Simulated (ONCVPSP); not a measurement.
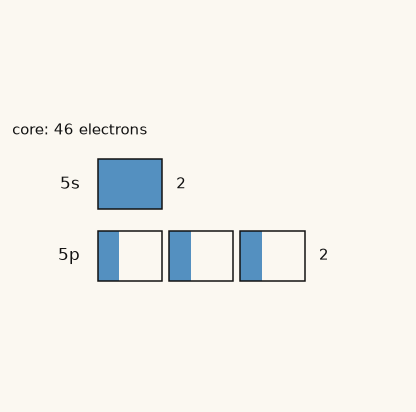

Fig. 1: The valence shells of the reference configuration: a box for each of the 2l + 1 orbitals, shaded by the share of the shell that is filled, with the electron count at the right.

**Sn: pseudopotential generation**

- system: tin (Sn, Z = 50), core [Kr] 4d10, reference valence 5s2 5p2, valence charge 4.
- method: ONCV potential, PBE, scalar-relativistic, made with ONCVPSP 4.0.1

Input:
```
# ATOM AND REFERENCE CONFIGURATION
# atsym  z   nc   nv     iexc    psfile
  Sn 50.00    9    2        4      upf
#
#   n    l    f
    1    0    2.00
    2    0    2.00
    2    1    6.00
    3    0    2.00
    3    1    6.00
    3    2   10.00
    4    0    2.00
    4    1    6.00
    4    2   10.00
    5    0    2.00
    5    1    2.00
#
# PSEUDOPOTENTIAL AND OPTIMIZATION
# lmax
    2
#
#   l,   rc,      ep,       ncon, nbas, qcut
    0    1.90    0.00    4    8    3.90
    1    2.45    0.00    5    9    3.80
    2    2.45    0.32    5    8    4.60
#
# LOCAL POTENTIAL
# lloc, lpopt,  rc(5),   dvloc0
    4    5    1.85    3.00
#
# VANDERBILT-KLEINMAN-BYLANDER PROJECTORs
# l, nproj, debl
    0    2    2.20
    1    2    1.00
    2    2    2.30
#
# MODEL CORE CHARGE
# icmod, fcfact, rcfact
    1    0.30    0.00
#
# LOG DERIVATIVE ANALYSIS
# epsh1, epsh2, depsh
   -2.00    5.00    0.02
#
# OUTPUT GRID
# rlmax, drl
    6.00    0.01
#
# TEST CONFIGURATIONS
# ncnf
    4
# nvcnf
#   n    l    f
    2
    5    0    2.00
    5    1    1.00
#
    2
    5    0    2.00
    5    1    0.00
#
    2
    5    0    1.00
    5    1    0.00
#
    2
    5    0    2.00
    5    1    1.50
#
```

Hardware: 1 CPU thread, shared host.

Command:
```bash
oncvpsp.x < Sn.dat > Sn.out
```

The program's output (extracts):
```
ONCVPSP  (Optimized Norm-Conservinng Vanderbilt PSeudopotential)
scalar-relativistic version 4.0.1

#   n    l    f        energy (Ha)
    1    0    2.00    -1.0662547E+03
    2    0    2.00    -1.6096598E+02
    2    1    6.00    -1.4449653E+02
    3    0    2.00    -3.1062333E+01
    3    1    6.00    -2.5680795E+01
    3    2   10.00    -1.7397997E+01
    4    0    2.00    -4.9218508E+00
    4    1    6.00    -3.2964217E+00
    4    2   10.00    -9.4956597E-01
    5    0    2.00    -3.8767815E-01
    5    1    2.00    -1.3576403E-01

Reference configufation results
  iterations    25
  all-electron total energy (Ha)   -6.17720227D+03

Begin loop to  construct optimized pseudo wave functions
and semi-local pseudopoentials for all angular momenta

   Wellstate for l =  0  n =  7
     eigenvalue =   1.8123
     asymptotic potential =   2.3123
     half-point radius =  4.2421

Calculating optimized projector #   1

 for l=   0

    Fraction of norm inside rc  0.299934
    Optimizing pswf for qcut=   3.90 a_B^-1,  ecut=   7.60 Ha
    Residual kinetic energy error=  1.49D-04 Ha
 ERROR pspot:  first pseudo wave function has node,          program will stop
 ERROR pspot: try changing psp parameters for this l
```

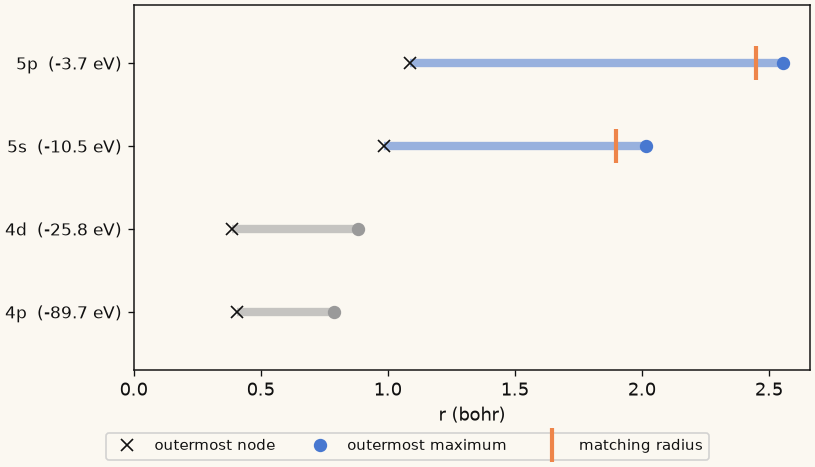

Fig. 2: Outer shells of the all-electron reference atom: each bar runs from the outermost node (or the nucleus) to the outermost maximum of u(r); the tick is the radius chosen for the pseudo-wave. Shells without a tick have no pseudo-wave of their own. Levels, nodes and maxima are from ld1.x, scalar-relativistic.

- Radii against the shells: 5s: 1.90 bohr, between node and maximum; 5p: 2.45 bohr, between node and maximum.

What the run reported:

| quantity | value |
| --- | --- |
| outcome | ended with an error |

What went wrong:

The generator stopped with the message “ERROR pspot: first pseudo wave function has node, program will stop”. In words: the optimised pseudo-wave of the first projector has a node, so the radial equation cannot be inverted for a potential. It was at work on the s channel when it stopped.

Cost: the ONCVPSP run behind this lasted 0.34 s of wall time on one thread (processor not recorded).
